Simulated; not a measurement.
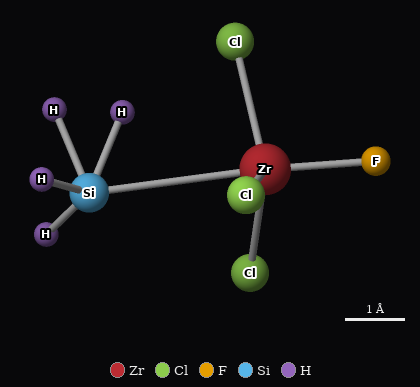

The starting structure (ball-and-stick view, seen at a tilt). Sticks mark near contacts. Bond lengths as drawn: Cl–Zr 2.33 to 2.36 Å, F–Zr 1.88 Å, H–Si 1.50 to 1.64 Å and Si–Zr 3.02 Å.

# ZrSiH4Cl3F: molecular dynamics (part 1 of 5)

System: ZrSiH4Cl3F.
Method: RKS LDA/def2-SVP.

It belongs to a series of runs on one base structure; here: dynamics from the highest image of the converged band.

## Input file
```yaml
crystal:
  periodic: [false, false, false]
  atoms:
    - { symbol: Zr, position_ang: [0.071036, 0.006914, 0.018767] }
    - { symbol: Cl, position_ang: [-0.075912, 0.429077, 2.338989] }
    - { symbol: Cl, position_ang: [2.126984, 0.372734, -1.024278] }
    - { symbol: F, position_ang: [-0.855486, 1.528681, -0.596663] }
    - { symbol: Cl, position_ang: [-1.321844, -1.655388, -0.84564] }
    - { symbol: Si, position_ang: [1.556984, -2.488752, 0.832382] }
    - { symbol: H, position_ang: [0.8838, -3.826429, 0.903545] }
    - { symbol: H, position_ang: [3.053949, -2.537185, 0.905379] }
    - { symbol: H, position_ang: [1.526874, -2.440417, 2.471125] }
    - { symbol: H, position_ang: [1.005214, -1.545036, 1.954495] }
basis:
  gaussian: { orbitals: def2-SVP }
hamiltonian:
  xc: lda
md:
  timestep: 0.5
  n_steps: 200
  ensemble: nve
  temperature: 300.0
  initial_velocities: maxwell_boltzmann
  seed: 3780
```

Machine: 4 threads of Arm Neoverse V1, 24 GiB of memory available, shared host.

Command:
```bash
dft run input.yaml --threads 4 --pin off --max-ram 5120MiB --backend cpu --events-out ev --progress --plain --runs-dir out
```

## What the program printed
```
Engine: dft, aarch64-unknown-linux-gnu
Functional definition: SPW92
  exchange = slater_x
  correlation = pw_c
1439 factors; their error is unknown
mean field evaluation 1: about -49321.6431 eV, gradient 3.7e1 eV
mean field evaluation 2: about -49291.6133 eV, gradient 1.4e2 eV
mean field evaluation 4: about -49323.9658 eV, gradient 1.1e1 eV
mean field evaluation 8: about -49324.2720 eV, gradient 2.9e-1 eV
mean field evaluation 16: about -49324.1882 eV, gradient 4.6e-4 eV
mean field -49324.18821274 eV, -1812.6304836825 hartree, gradient 6.9e-5 eV, S^2 0.000000; 0 other end points of the search recorded, 0 dependent functions left out
the calculation of the forces begins
reference -49324.18828987 eV, -1812.6304865171 hartree; 45, 45 occupied and 92, 92 virtual orbitals, 1439 factors
md step     0: t =     0.00 fs  T =   300.0 K  F+E_penalty+E_count = -49324.18821274 eV  E_kin = 0.310224 eV  conserved = -49323.87798874 eV  (29 SCF iters)
these checks for a lower state are left out or cut short: starts, cluster_reference, orbital_swaps, neighbouring_geometries, increment
1439 factors; their error is unknown
mean field -49324.18537923 eV, -1812.6303795530 hartree, gradient 2.3e-5 eV, S^2 0.000000; 0 other end points of the search recorded, 0 dependent functions left out
the calculation of the forces begins
reference -49324.18545634 eV, -1812.6303823867 hartree; 45, 45 occupied and 92, 92 virtual orbitals, 1439 factors
md step     1: t =     0.50 fs  T =   297.3 K  F+E_penalty+E_count = -49324.18537923 eV  E_kin = 0.307430 eV  conserved = -49323.87794913 eV  (31 SCF iters)
[... from here on the SCF iterations and repeated set-up lines of each step are left out, up to the last step ...]
md step     2: t =     1.00 fs  T =   289.7 K  F+E_penalty+E_count = -49324.17739719 eV  E_kin = 0.299526 eV  conserved = -49323.87787165 eV  (31 SCF iters)
md step     3: t =     1.50 fs  T =   278.2 K  F+E_penalty+E_count = -49324.16543901 eV  E_kin = 0.287667 eV  conserved = -49323.87777182 eV  (31 SCF iters)
md step     4: t =     2.00 fs  T =   264.4 K  F+E_penalty+E_count = -49324.15104997 eV  E_kin = 0.273385 eV  conserved = -49323.87766461 eV  (31 SCF iters)
md step     5: t =     2.50 fs  T =   249.8 K  F+E_penalty+E_count = -49324.13591684 eV  E_kin = 0.258355 eV  conserved = -49323.87756221 eV  (31 SCF iters)
md step     6: t =     3.00 fs  T =   236.1 K  F+E_penalty+E_count = -49324.12166409 eV  E_kin = 0.244189 eV  conserved = -49323.87747499 eV  (31 SCF iters)
md step     7: t =     3.50 fs  T =   224.6 K  F+E_penalty+E_count = -49324.10968345 eV  E_kin = 0.232272 eV  conserved = -49323.87741098 eV  (31 SCF iters)
md step     8: t =     4.00 fs  T =   216.3 K  F+E_penalty+E_count = -49324.10100248 eV  E_kin = 0.223627 eV  conserved = -49323.87737552 eV  (31 SCF iters)
md step     9: t =     4.50 fs  T =   211.6 K  F+E_penalty+E_count = -49324.09619447 eV  E_kin = 0.218823 eV  conserved = -49323.87737156 eV  (31 SCF iters)
md step    10: t =     5.00 fs  T =   210.7 K  F+E_penalty+E_count = -49324.09533100 eV  E_kin = 0.217932 eV  conserved = -49323.87739905 eV  (31 SCF iters)
md step    11: t =     5.50 fs  T =   213.3 K  F+E_penalty+E_count = -49324.09798251 eV  E_kin = 0.220527 eV  conserved = -49323.87745505 eV  (31 SCF iters)
md step    12: t =     6.00 fs  T =   218.3 K  F+E_penalty+E_count = -49324.10326826 eV  E_kin = 0.225735 eV  conserved = -49323.87753297 eV  (30 SCF iters)
md step    13: t =     6.50 fs  T =   224.7 K  F+E_penalty+E_count = -49324.10996120 eV  E_kin = 0.232337 eV  conserved = -49323.87762438 eV  (31 SCF iters)
md step    14: t =     7.00 fs  T =   231.0 K  F+E_penalty+E_count = -49324.11663866 eV  E_kin = 0.238923 eV  conserved = -49323.87771606 eV  (31 SCF iters)
md step    15: t =     7.50 fs  T =   236.0 K  F+E_penalty+E_count = -49324.12188360 eV  E_kin = 0.244090 eV  conserved = -49323.87779347 eV  (31 SCF iters)
md step    16: t =     8.00 fs  T =   238.5 K  F+E_penalty+E_count = -49324.12451342 eV  E_kin = 0.246672 eV  conserved = -49323.87784131 eV  (31 SCF iters)
md step    17: t =     8.50 fs  T =   237.9 K  F+E_penalty+E_count = -49324.12381705 eV  E_kin = 0.245970 eV  conserved = -49323.87784747 eV  (31 SCF iters)
md step    18: t =     9.00 fs  T =   234.0 K  F+E_penalty+E_count = -49324.11975190 eV  E_kin = 0.241948 eV  conserved = -49323.87780381 eV  (31 SCF iters)
md step    19: t =     9.50 fs  T =   227.6 K  F+E_penalty+E_count = -49324.11305384 eV  E_kin = 0.235342 eV  conserved = -49323.87771219 eV  (31 SCF iters)
md step    20: t =    10.00 fs  T =   220.1 K  F+E_penalty+E_count = -49324.10519475 eV  E_kin = 0.227608 eV  conserved = -49323.87758713 eV  (30 SCF iters)
md step    21: t =    10.50 fs  T =   213.4 K  F+E_penalty+E_count = -49324.09815108 eV  E_kin = 0.220696 eV  conserved = -49323.87745466 eV  (31 SCF iters)
md step    22: t =    11.00 fs  T =   209.5 K  F+E_penalty+E_count = -49324.09399826 eV  E_kin = 0.216652 eV  conserved = -49323.87734577 eV  (31 SCF iters)
md step    23: t =    11.50 fs  T =   210.0 K  F+E_penalty+E_count = -49324.09442176 eV  E_kin = 0.217131 eV  conserved = -49323.87729064 eV  (31 SCF iters)
md step    24: t =    12.00 fs  T =   215.6 K  F+E_penalty+E_count = -49324.10027399 eV  E_kin = 0.222970 eV  conserved = -49323.87730442 eV  (31 SCF iters)
md step    25: t =    12.50 fs  T =   226.2 K  F+E_penalty+E_count = -49324.11133877 eV  E_kin = 0.233954 eV  conserved = -49323.87738482 eV  (32 SCF iters)
md step    26: t =    13.00 fs  T =   240.7 K  F+E_penalty+E_count = -49324.12637289 eV  E_kin = 0.248861 eV  conserved = -49323.87751165 eV  (32 SCF iters)
md step    27: t =    13.50 fs  T =   257.0 K  F+E_penalty+E_count = -49324.14341030 eV  E_kin = 0.265755 eV  conserved = -49323.87765559 eV  (32 SCF iters)
md step    28: t =    14.00 fs  T =   273.1 K  F+E_penalty+E_count = -49324.16021091 eV  E_kin = 0.282423 eV  conserved = -49323.87778781 eV  (31 SCF iters)
md step    29: t =    14.50 fs  T =   287.0 K  F+E_penalty+E_count = -49324.17470931 eV  E_kin = 0.296822 eV  conserved = -49323.87788695 eV  (31 SCF iters)
md step    30: t =    15.00 fs  T =   297.3 K  F+E_penalty+E_count = -49324.18535253 eV  E_kin = 0.307410 eV  conserved = -49323.87794211 eV  (31 SCF iters)
md step    31: t =    15.50 fs  T =   303.0 K  F+E_penalty+E_count = -49324.19128365 eV  E_kin = 0.313332 eV  conserved = -49323.87795142 eV  (32 SCF iters)
md step    32: t =    16.00 fs  T =   304.1 K  F+E_penalty+E_count = -49324.19238903 eV  E_kin = 0.314473 eV  conserved = -49323.87791633 eV  (32 SCF iters)
md step    33: t =    16.50 fs  T =   301.2 K  F+E_penalty+E_count = -49324.18926311 eV  E_kin = 0.311419 eV  conserved = -49323.87784368 eV  (31 SCF iters)
md step    34: t =    17.00 fs  T =   295.3 K  F+E_penalty+E_count = -49324.18310752 eV  E_kin = 0.305365 eV  conserved = -49323.87774210 eV  (32 SCF iters)
md step    35: t =    17.50 fs  T =   288.1 K  F+E_penalty+E_count = -49324.17557582 eV  E_kin = 0.297949 eV  conserved = -49323.87762662 eV  (31 SCF iters)
md step    36: t =    18.00 fs  T =   281.4 K  F+E_penalty+E_count = -49324.16852608 eV  E_kin = 0.291007 eV  conserved = -49323.87751869 eV  (31 SCF iters)
md step    37: t =    18.50 fs  T =   276.8 K  F+E_penalty+E_count = -49324.16367742 eV  E_kin = 0.286234 eV  conserved = -49323.87744342 eV  (32 SCF iters)
md step    38: t =    19.00 fs  T =   275.4 K  F+E_penalty+E_count = -49324.16222486 eV  E_kin = 0.284804 eV  conserved = -49323.87742068 eV  (30 SCF iters)
md step    39: t =    19.50 fs  T =   277.6 K  F+E_penalty+E_count = -49324.16454166 eV  E_kin = 0.287086 eV  conserved = -49323.87745545 eV  (32 SCF iters)
md step    40: t =    20.00 fs  T =   282.9 K  F+E_penalty+E_count = -49324.17010537 eV  E_kin = 0.292570 eV  conserved = -49323.87753527 eV  (32 SCF iters)
md step    41: t =    20.50 fs  T =   290.2 K  F+E_penalty+E_count = -49324.17769065 eV  E_kin = 0.300055 eV  conserved = -49323.87763585 eV  (32 SCF iters)
md step    42: t =    21.00 fs  T =   297.9 K  F+E_penalty+E_count = -49324.18574197 eV  E_kin = 0.308010 eV  conserved = -49323.87773171 eV  (31 SCF iters)
md step    43: t =    21.50 fs  T =   304.6 K  F+E_penalty+E_count = -49324.19276336 eV  E_kin = 0.314957 eV  conserved = -49323.87780663 eV  (32 SCF iters)
md step    44: t =    22.00 fs  T =   309.2 K  F+E_penalty+E_count = -49324.19758312 eV  E_kin = 0.319729 eV  conserved = -49323.87785440 eV  (32 SCF iters)
md step    45: t =    22.50 fs  T =   311.0 K  F+E_penalty+E_count = -49324.19945608 eV  E_kin = 0.321578 eV  conserved = -49323.87787767 eV  (33 SCF iters)
md step    46: t =    23.00 fs  T =   309.6 K  F+E_penalty+E_count = -49324.19803787 eV  E_kin = 0.320156 eV  conserved = -49323.87788143 eV  (33 SCF iters)
md step    47: t =    23.50 fs  T =   305.0 K  F+E_penalty+E_count = -49324.19331131 eV  E_kin = 0.315442 eV  conserved = -49323.87786968 eV  (32 SCF iters)
md step    48: t =    24.00 fs  T =   297.5 K  F+E_penalty+E_count = -49324.18552201 eV  E_kin = 0.307678 eV  conserved = -49323.87784354 eV  (33 SCF iters)
md step    49: t =    24.50 fs  T =   287.5 K  F+E_penalty+E_count = -49324.17514717 eV  E_kin = 0.297344 eV  conserved = -49323.87780299 eV  (33 SCF iters)
md step    50: t =    25.00 fs  T =   275.7 K  F+E_penalty+E_count = -49324.16288130 eV  E_kin = 0.285131 eV  conserved = -49323.87775064 eV  (32 SCF iters)
md step    51: t =    25.50 fs  T =   262.9 K  F+E_penalty+E_count = -49324.14959666 eV  E_kin = 0.271905 eV  conserved = -49323.87769177 eV  (32 SCF iters)
md step    52: t =    26.00 fs  T =   250.1 K  F+E_penalty+E_count = -49324.13625224 eV  E_kin = 0.258616 eV  conserved = -49323.87763651 eV  (32 SCF iters)
md step    53: t =    26.50 fs  T =   238.0 K  F+E_penalty+E_count = -49324.12374328 eV  E_kin = 0.246148 eV  conserved = -49323.87759536 eV  (33 SCF iters)
md step    54: t =    27.00 fs  T =   227.4 K  F+E_penalty+E_count = -49324.11274758 eV  E_kin = 0.235174 eV  conserved = -49323.87757402 eV  (33 SCF iters)
md step    55: t =    27.50 fs  T =   218.6 K  F+E_penalty+E_count = -49324.10365676 eV  E_kin = 0.226090 eV  conserved = -49323.87756626 eV  (33 SCF iters)
md step    56: t =    28.00 fs  T =   211.9 K  F+E_penalty+E_count = -49324.09667406 eV  E_kin = 0.219118 eV  conserved = -49323.87755592 eV  (32 SCF iters)
md step    57: t =    28.50 fs  T =   207.4 K  F+E_penalty+E_count = -49324.09204707 eV  E_kin = 0.214518 eV  conserved = -49323.87752880 eV  (30 SCF iters)
md step    58: t =    29.00 fs  T =   205.7 K  F+E_penalty+E_count = -49324.09025129 eV  E_kin = 0.212761 eV  conserved = -49323.87749046 eV  (32 SCF iters)
md step    59: t =    29.50 fs  T =   207.3 K  F+E_penalty+E_count = -49324.09187379 eV  E_kin = 0.214401 eV  conserved = -49323.87747300 eV  (31 SCF iters)
md step    60: t =    30.00 fs  T =   212.4 K  F+E_penalty+E_count = -49324.09712193 eV  E_kin = 0.219607 eV  conserved = -49323.87751520 eV  (31 SCF iters)
md step    61: t =    30.50 fs  T =   220.1 K  F+E_penalty+E_count = -49324.10525416 eV  E_kin = 0.227626 eV  conserved = -49323.87762820 eV  (32 SCF iters)
md step    62: t =    31.00 fs  T =   228.9 K  F+E_penalty+E_count = -49324.11443596 eV  E_kin = 0.236658 eV  conserved = -49323.87777754 eV  (33 SCF iters)
md step    63: t =    31.50 fs  T =   236.3 K  F+E_penalty+E_count = -49324.12227517 eV  E_kin = 0.244375 eV  conserved = -49323.87790043 eV  (33 SCF iters)
md step    64: t =    32.00 fs  T =   240.6 K  F+E_penalty+E_count = -49324.12676558 eV  E_kin = 0.248819 eV  conserved = -49323.87794641 eV  (33 SCF iters)
md step    65: t =    32.50 fs  T =   241.0 K  F+E_penalty+E_count = -49324.12706853 eV  E_kin = 0.249166 eV  conserved = -49323.87790235 eV  (32 SCF iters)
md step    66: t =    33.00 fs  T =   237.9 K  F+E_penalty+E_count = -49324.12375219 eV  E_kin = 0.245963 eV  conserved = -49323.87778908 eV  (32 SCF iters)
md step    67: t =    33.50 fs  T =   232.9 K  F+E_penalty+E_count = -49324.11849880 eV  E_kin = 0.240854 eV  conserved = -49323.87764446 eV  (33 SCF iters)
md step    68: t =    34.00 fs  T =   228.2 K  F+E_penalty+E_count = -49324.11352726 eV  E_kin = 0.236021 eV  conserved = -49323.87750651 eV  (32 SCF iters)
md step    69: t =    34.50 fs  T =   225.9 K  F+E_penalty+E_count = -49324.11099223 eV  E_kin = 0.233588 eV  conserved = -49323.87740391 eV  (33 SCF iters)
md step    70: t =    35.00 fs  T =   227.4 K  F+E_penalty+E_count = -49324.11251245 eV  E_kin = 0.235158 eV  conserved = -49323.87735432 eV  (32 SCF iters)
md step    71: t =    35.50 fs  T =   233.5 K  F+E_penalty+E_count = -49324.11887341 eV  E_kin = 0.241508 eV  conserved = -49323.87736516 eV  (31 SCF iters)
md step    72: t =    36.00 fs  T =   244.1 K  F+E_penalty+E_count = -49324.12990187 eV  E_kin = 0.252467 eV  conserved = -49323.87743461 eV  (31 SCF iters)
md step    73: t =    36.50 fs  T =   258.2 K  F+E_penalty+E_count = -49324.14450332 eV  E_kin = 0.266954 eV  conserved = -49323.87754969 eV  (31 SCF iters)
md step    74: t =    37.00 fs  T =   273.9 K  F+E_penalty+E_count = -49324.16087573 eV  E_kin = 0.283190 eV  conserved = -49323.87768606 eV  (31 SCF iters)
md step    75: t =    37.50 fs  T =   289.2 K  F+E_penalty+E_count = -49324.17690740 eV  E_kin = 0.299098 eV  conserved = -49323.87780917 eV  (32 SCF iters)
md step    76: t =    38.00 fs  T =   302.5 K  F+E_penalty+E_count = -49324.19072786 eV  E_kin = 0.312846 eV  conserved = -49323.87788186 eV  (31 SCF iters)
md step    77: t =    38.50 fs  T =   312.7 K  F+E_penalty+E_count = -49324.20127672 eV  E_kin = 0.323396 eV  conserved = -49323.87788116 eV  (32 SCF iters)
md step    78: t =    39.00 fs  T =   319.9 K  F+E_penalty+E_count = -49324.20862983 eV  E_kin = 0.330813 eV  conserved = -49323.87781725 eV  (32 SCF iters)
md step    79: t =    39.50 fs  T =   325.0 K  F+E_penalty+E_count = -49324.21380877 eV  E_kin = 0.336070 eV  conserved = -49323.87773891 eV  (32 SCF iters)
md step    80: t =    40.00 fs  T =   329.1 K  F+E_penalty+E_count = -49324.21803203 eV  E_kin = 0.340325 eV  conserved = -49323.87770685 eV  (32 SCF iters)
md step    81: t =    40.50 fs  T =   332.7 K  F+E_penalty+E_count = -49324.22180703 eV  E_kin = 0.344058 eV  conserved = -49323.87774908 eV  (32 SCF iters)
md step    82: t =    41.00 fs  T =   335.3 K  F+E_penalty+E_count = -49324.22451276 eV  E_kin = 0.346677 eV  conserved = -49323.87783588 eV  (32 SCF iters)
md step    83: t =    41.50 fs  T =   335.5 K  F+E_penalty+E_count = -49324.22483062 eV  E_kin = 0.346928 eV  conserved = -49323.87790256 eV  (31 SCF iters)
md step    84: t =    42.00 fs  T =   332.5 K  F+E_penalty+E_count = -49324.22171437 eV  E_kin = 0.343820 eV  conserved = -49323.87789430 eV  (31 SCF iters)
md step    85: t =    42.50 fs  T =   326.3 K  F+E_penalty+E_count = -49324.21521627 eV  E_kin = 0.337415 eV  conserved = -49323.87780121 eV  (33 SCF iters)
md step    86: t =    43.00 fs  T =   318.2 K  F+E_penalty+E_count = -49324.20666645 eV  E_kin = 0.329010 eV  conserved = -49323.87765682 eV  (33 SCF iters)
md step    87: t =    43.50 fs  T =   310.1 K  F+E_penalty+E_count = -49324.19820282 eV  E_kin = 0.320689 eV  conserved = -49323.87751340 eV  (33 SCF iters)
md step    88: t =    44.00 fs  T =   304.2 K  F+E_penalty+E_count = -49324.19199197 eV  E_kin = 0.314576 eV  conserved = -49323.87741641 eV  (33 SCF iters)
md step    89: t =    44.50 fs  T =   301.8 K  F+E_penalty+E_count = -49324.18952436 eV  E_kin = 0.312134 eV  conserved = -49323.87739056 eV  (33 SCF iters)
md step    90: t =    45.00 fs  T =   303.4 K  F+E_penalty+E_count = -49324.19121665 eV  E_kin = 0.313780 eV  conserved = -49323.87743660 eV  (33 SCF iters)
md step    91: t =    45.50 fs  T =   308.3 K  F+E_penalty+E_count = -49324.19637609 eV  E_kin = 0.318838 eV  conserved = -49323.87753787 eV  (32 SCF iters)
md step    92: t =    46.00 fs  T =   315.0 K  F+E_penalty+E_count = -49324.20344449 eV  E_kin = 0.325777 eV  conserved = -49323.87766790 eV  (32 SCF iters)
md step    93: t =    46.50 fs  T =   321.6 K  F+E_penalty+E_count = -49324.21039724 eV  E_kin = 0.332598 eV  conserved = -49323.87779904 eV  (33 SCF iters)
md step    94: t =    47.00 fs  T =   326.2 K  F+E_penalty+E_count = -49324.21518005 eV  E_kin = 0.337274 eV  conserved = -49323.87790605 eV  (32 SCF iters)
md step    95: t =    47.50 fs  T =   327.0 K  F+E_penalty+E_count = -49324.21612018 eV  E_kin = 0.338154 eV  conserved = -49323.87796656 eV  (33 SCF iters)
md step    96: t =    48.00 fs  T =   323.3 K  F+E_penalty+E_count = -49324.21228550 eV  E_kin = 0.334322 eV  conserved = -49323.87796369 eV  (31 SCF iters)
md step    97: t =    48.50 fs  T =   315.1 K  F+E_penalty+E_count = -49324.20375393 eV  E_kin = 0.325864 eV  conserved = -49323.87789006 eV  (33 SCF iters)
md step    98: t =    49.00 fs  T =   303.6 K  F+E_penalty+E_count = -49324.19171855 eV  E_kin = 0.313962 eV  conserved = -49323.87775646 eV  (33 SCF iters)
md step    99: t =    49.50 fs  T =   290.8 K  F+E_penalty+E_count = -49324.17830915 eV  E_kin = 0.300714 eV  conserved = -49323.87759502 eV  (32 SCF iters)
md step   100: t =    50.00 fs  T =   279.1 K  F+E_penalty+E_count = -49324.16607376 eV  E_kin = 0.288619 eV  conserved = -49323.87745506 eV  (33 SCF iters)
md step   101: t =    50.50 fs  T =   270.6 K  F+E_penalty+E_count = -49324.15722182 eV  E_kin = 0.279842 eV  conserved = -49323.87738008 eV  (33 SCF iters)
md step   102: t =    51.00 fs  T =   266.5 K  F+E_penalty+E_count = -49324.15294959 eV  E_kin = 0.275563 eV  conserved = -49323.87738706 eV  (33 SCF iters)
md step   103: t =    51.50 fs  T =   266.6 K  F+E_penalty+E_count = -49324.15317998 eV  E_kin = 0.275723 eV  conserved = -49323.87745716 eV  (33 SCF iters)
md step   104: t =    52.00 fs  T =   270.1 K  F+E_penalty+E_count = -49324.15683530 eV  E_kin = 0.279285 eV  conserved = -49323.87755075 eV  (33 SCF iters)
md step   105: t =    52.50 fs  T =   275.4 K  F+E_penalty+E_count = -49324.16243046 eV  E_kin = 0.284799 eV  conserved = -49323.87763158 eV  (33 SCF iters)
md step   106: t =    53.00 fs  T =   281.4 K  F+E_penalty+E_count = -49324.16863255 eV  E_kin = 0.290950 eV  conserved = -49323.87768276 eV  (33 SCF iters)
md step   107: t =    53.50 fs  T =   287.1 K  F+E_penalty+E_count = -49324.17454465 eV  E_kin = 0.296838 eV  conserved = -49323.87770629 eV  (33 SCF iters)
md step   108: t =    54.00 fs  T =   292.0 K  F+E_penalty+E_count = -49324.17969730 eV  E_kin = 0.301982 eV  conserved = -49323.87771521 eV  (33 SCF iters)
md step   109: t =    54.50 fs  T =   296.1 K  F+E_penalty+E_count = -49324.18387051 eV  E_kin = 0.306148 eV  conserved = -49323.87772239 eV  (33 SCF iters)
md step   110: t =    55.00 fs  T =   299.0 K  F+E_penalty+E_count = -49324.18690121 eV  E_kin = 0.309166 eV  conserved = -49323.87773545 eV  (33 SCF iters)
md step   111: t =    55.50 fs  T =   300.6 K  F+E_penalty+E_count = -49324.18856845 eV  E_kin = 0.310814 eV  conserved = -49323.87775420 eV  (33 SCF iters)
md step   112: t =    56.00 fs  T =   300.6 K  F+E_penalty+E_count = -49324.18858881 eV  E_kin = 0.310817 eV  conserved = -49323.87777174 eV  (32 SCF iters)
md step   113: t =    56.50 fs  T =   298.7 K  F+E_penalty+E_count = -49324.18670477 eV  E_kin = 0.308926 eV  conserved = -49323.87777890 eV  (33 SCF iters)
md step   114: t =    57.00 fs  T =   295.0 K  F+E_penalty+E_count = -49324.18281682 eV  E_kin = 0.305049 eV  conserved = -49323.87776830 eV  (33 SCF iters)
```

Run time: the LDA/def2-SVP dynamics run behind this (10 atoms in its input) took 4.9 min on 4 threads of Arm Neoverse V1. The machine was shared, and the program was a development build.
